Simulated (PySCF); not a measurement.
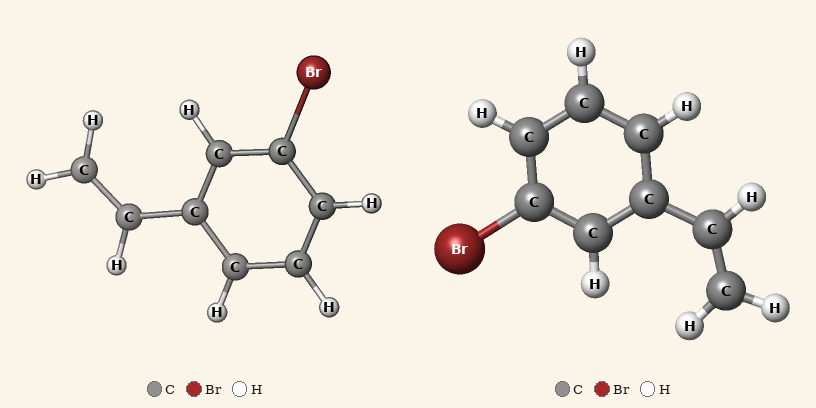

Both panels show the same species.

The geometry was computed by an optimisation with PBE0-D3(BJ)/def2-SVP. No frequency run is at hand to confirm it as a minimum.

> What is the molecular formula?

C8H7Br, 16 atoms: 8 carbon, 7 hydrogen and 1 bromine.

> Name functional groups in it.

Among them: alkene, C–Br bond.

> How many bonds of each kind are drawn?

8 C–C, 7 C–H, 1 C–Br.

> Describe its rings.

Independent rings (smallest set): 1 of 6 members, 1 of them aromatic.

> Write the SMILES.

C=Cc1cccc(Br)c1

Time and hardware: the PBE0-D3(BJ)/def2-SVP geometry optimisation behind this needed 2.3 min (wall time) on one thread of Arm Neoverse V1. Shared host.
